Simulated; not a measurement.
# Counting the atoms in a cell of Al₃GaN₄

Al₃GaN₄ (space group Pm, No. 6), with a = 5.002 Å, b = 3.104 Å, c = 5.372 Å and β = 90.0°. This is the relaxed structure, by LDA.

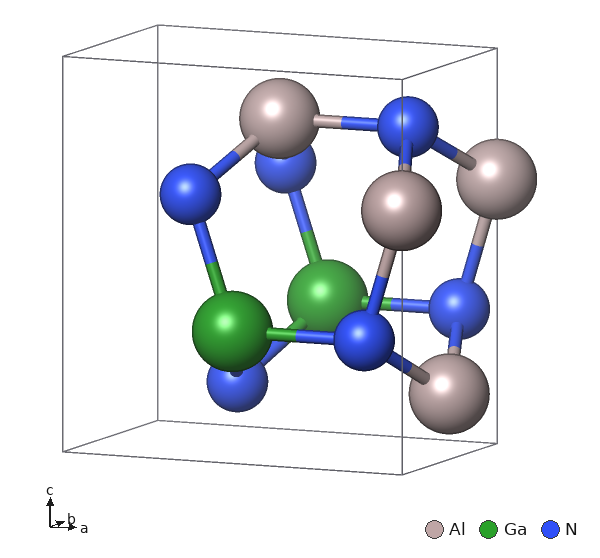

The picture shows more atoms than one cell owns: a corner is shared by eight cells, an edge by four and a face by two. That gives:

| element | place | drawn | share of each | atoms |
| --- | --- | --- | --- | --- |
| Al | on a face | 2 | 1/2 | 1 |
| Al | inside | 2 | 1 | 2 |
| Ga | on a face | 2 | 1/2 | 1 |
| N | on a face | 4 | 1/2 | 2 |
| N | inside | 2 | 1 | 2 |

So the cell holds 3 Al, 1 Ga and 4 N, which is one formula unit of Al₃GaN₄.

Its volume is 83.40 Å³ and the atoms in it weigh 206.70 u, so the density is 206.70 × 1.6605 / 83.40 = 4.12 g/cm³.

The structure was constructed for the calculation and doesn't come from an experiment.

Cost of the run (cell relaxation, LDA, Al3GaN4, 8 atoms, k-mesh 8×5×5, cutoff 420 eV): 35 s of wall time on 4 threads of Arm Neoverse V1, shared host.
